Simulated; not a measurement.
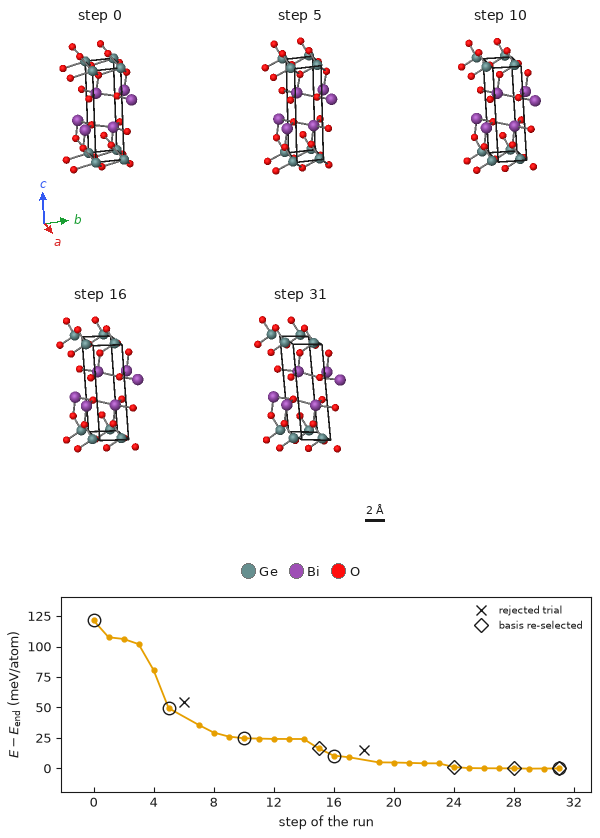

Frames of a relaxation of a crystal of GeBi$_{2}$O$_{4}$ (built on the MgIn2Se4-166 type type), marked on the history of the run. The picture is a ball-and-stick view of the cell of the calculation, reduced to other axes, seen slightly off an axis. Lengths and directions refer to the drawn axes.

Case: shaken.

Theory: DFT, PBEsol, plane waves, PAW.

Input
```yaml
crystal:
  lattice:
    - [1.9520687629, 1.2200096649, 9.5239753794]
    - [-1.9763849695, 1.271797633, 9.5228553246]
    - [0.0326915927, -2.1694146704, 9.4860774269]
  atoms:
    - { symbol: Ge, position: [-0.0047541429, 0.0008081373, 0.0017835402] }
    - { symbol: Bi, position: [0.7794872422, 0.7711932672, 0.7621684246] }
    - { symbol: Bi, position: [0.22832512, 0.227900272, 0.2348869938] }
    - { symbol: O, position: [0.907040612, 0.8850533785, 0.882784198] }
    - { symbol: O, position: [0.6944528522, 0.7124239348, 0.6961674256] }
    - { symbol: O, position: [0.1215863227, 0.0931960967, 0.1096827014] }
    - { symbol: O, position: [0.307633813, 0.3014899197, 0.2925513611] }
kpoints:
  mp_grid: { grid: [6, 6, 6] }
hamiltonian:
  xc: pbesol
scf:
  occupations: { method: fermi_dirac, width: 0.05 }
relax:
  f_tol: 0.01
  cell: {}
  max_steps: 120
output:
  write_density: true
  write_potential: true
  elf: true
  volumetric_format: npy
```

Command:
```bash
dft run input.yaml --threads 4 --pin off --max-ram 4608MiB --backend cpu --events-out ev --progress --plain --runs-dir out
```

### Describe the path.

Ge1 moves most relative to the cell: 0.93 Å along [−1 −1 0]. Largest moves by element: Ge 0.93 Å, O 0.65 Å, Bi 0.60 Å. Cell: a 3.895 → 3.518 Å (−9.7 %), b 3.929 → 3.518 Å (−10.5 %), c 9.731 → 10.250 Å (+5.3 %), α 90.4° → 99.1°, β 100.5° → 98.8°, γ 118.8° → 95.4°. Volume −3.7 %. Some distances before and after: Ge1–O7 2.482 → 1.849 Å, Ge1–O5 2.444 → 1.849 Å, Ge1–O7 (another image) 2.399 → 2.909 Å, Bi3–O4 2.242 → 2.462 Å. Bond angles that change, for instance: O6–Bi2–O6 120.2° → 155.2°, Bi2–O6–Bi2 120.2° → 155.2°, O4–Bi3–O4 123.2° → 155.2°. The space group (tolerance 0.01 Å) goes from P1 (No. 1) to C2 (No. 5). After 25 accepted moves (31 points after the start) the energy has fallen by 121 meV per atom. The largest force component goes from 1.2 to 0.0053 eV/Å. Pressure: 0.56 GPa at the start and 0.00 GPa at the end. The line search rejected the trial steps at points 6, 18 of the run, counted from 0. The SCF was repeated 4 times at an unchanged geometry on a basis and grid sized afresh for the cell, which shifted the energy by 7.7 meV per atom at most. Energy changes below include the shifts from bases selected anew. From step 0 to 5: Ge1 moves most (0.52 Å), volume +0.9 %, energy −71.9 meV per atom. From step 5 to 10: Ge1 moves most (0.29 Å), volume +0.9 %, energy −24.7 meV per atom. From step 10 to 16: O7 moves most (0.11 Å), volume −1.4 %, energy −14.2 meV per atom. From step 16 to 31: O atoms move most (0.27 Å), volume −4.0 %, energy −10.5 meV per atom.

| step | E − E(0), meV/atom | largest force component, eV/Å | pressure, GPa | volume, Å³/atom | note |
| --- | --- | --- | --- | --- | --- |
| 0 | 0.00 | 1.1694 | 0.56 | 18.224 |  |
| 1 | -13.80 | 0.3626 | 0.17 | 17.992 |  |
| 2 | -15.19 | 0.1669 | -0.09 | 18.242 |  |
| 3 | -19.39 | 0.5251 | 0.22 | 18.177 |  |
| 4 | -40.79 | 0.9990 | 1.28 | 18.074 |  |
| 5 | -71.95 | 0.7320 | 0.55 | 18.386 |  |
| 6 | -66.51 | 1.8175 | 1.67 | 18.645 | rejected |
| 7 | -85.67 | 0.3377 | -0.11 | 18.669 |  |
| 8 | -91.97 | 0.0707 | -0.03 | 18.745 |  |
| 9 | -95.24 | 0.0831 | -0.17 | 18.798 |  |
| 10 | -96.67 | 0.0802 | 0.06 | 18.552 |  |
| 11 | -96.92 | 0.0363 | -0.11 | 18.575 |  |
| 12 | -97.21 | 0.0114 | 0.05 | 18.524 |  |
| 13 | -97.25 | 0.0049 | -0.02 | 18.512 |  |
| 14 | -97.27 | 0.0062 | -0.02 | 18.504 |  |
| 16 | -110.90 | 0.1473 | 0.25 | 18.286 |  |
| 17 | -112.21 | 0.5733 | -0.56 | 17.800 |  |
| 18 | -106.65 | 0.7579 | -0.18 | 17.349 | rejected |
| 19 | -116.44 | 0.1348 | 0.67 | 17.468 |  |
| 20 | -116.56 | 0.0941 | -0.46 | 17.725 |  |
| 21 | -116.85 | 0.0940 | 0.00 | 17.703 |  |
| 22 | -117.22 | 0.0107 | -0.04 | 17.647 |  |
| 23 | -117.25 | 0.0041 | 0.00 | 17.632 |  |
| 24 | -120.26 | 0.0077 | 0.34 | 17.632 | same geometry, new basis |
| 25 | -121.13 | 0.0294 | 0.30 | 17.579 |  |
| 27 | -121.33 | 0.0098 | 0.01 | 17.583 |  |
| 28 | -121.35 | 0.0100 | 0.01 | 17.583 | same geometry, new basis |
| 29 | -121.58 | 0.0337 | 0.10 | 17.512 |  |
| 30 | -121.50 | 0.0053 | 0.00 | 17.553 |  |
| 31 | -121.40 | 0.0053 | 0.00 | 17.553 | same geometry, new basis |

Run time: the PBEsol relaxation behind this (7 atoms in its input) took 9 min (wall time) on 4 threads of Arm Neoverse V2, with a peak memory of 0.85 GiB. The host was shared, so the time is rough. The program was a development build.
